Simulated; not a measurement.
```yaml
atoms:
  - { symbol: C, position_ang: [0.6289, -0.6650, -0.5261] }
  - { symbol: F, position_ang: [2.3718, -2.3741, 1.1426] }
  - { symbol: Si, position_ang: [1.2473, -1.2051, 1.0412] }
  - { symbol: Si, position_ang: [-0.8869, -1.5168, -0.2505] }
  - { symbol: H, position_ang: [-0.1448, -1.9246, 1.3705] }
  - { symbol: H, position_ang: [1.4941, -0.3361, 2.2164] }
  - { symbol: H, position_ang: [1.0094, -0.0746, -1.3592] }
```

Geometry: PBE0-D3(BJ)/def2-SVP.

All numbers below come from an electronic-structure code, isolated molecule in a Gaussian basis; Kohn-Sham density functional theory, functional PBE0.

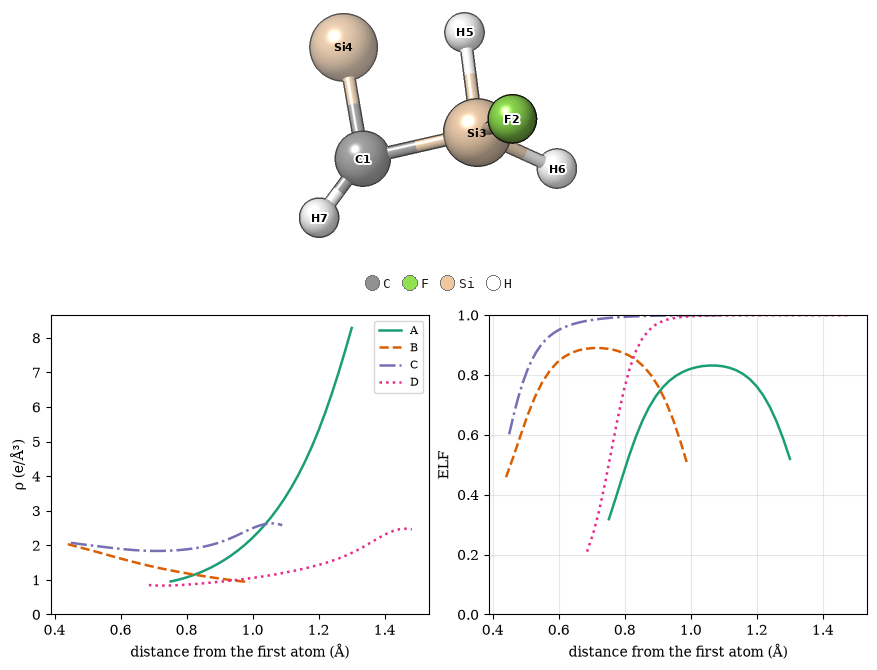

CH3FSi2. Electron density and ELF along straight lines between neighbouring atoms. The curves leave out the atomic cores. The structure is drawn too.

> Which curve belongs to which contact (C–H, C–Si, Si–F and Si–H)? The first atom named is at distance zero.

Curve A: Si–F (1.63 Å): the density is about 1.1 e/Å³ at the midpoint; the ELF peaks at about 0.85 in the valence shell of F, 0.6 Å from its nucleus, and is about 0.55 at the midpoint. Curve B: C–Si (1.76 Å): the density is about 1.1 e/Å³ at the midpoint; the ELF peaks at about 0.90 between the atoms; a covalent bond. Curve C: C–H (1.09 Å): the density is about 2 e/Å³ at the midpoint; the ELF climbs to about 1 towards the hydrogen, as it does in any bond to H (an ordinary covalent bond to hydrogen). Curve D: Si–H (1.48 Å): the density is about 0.84 e/Å³ at the midpoint; the ELF climbs to about 1 towards the hydrogen.

The run behind this (7 atoms in its input) needed 5.7 s on 2 threads of Arm Neoverse V1. The command was `dft run input.yaml --threads 2 --pin off --max-ram 4350MiB --events-out events.jsonl --progress --plain --runs-dir runs`. The host was shared with other jobs. The program was a development build.
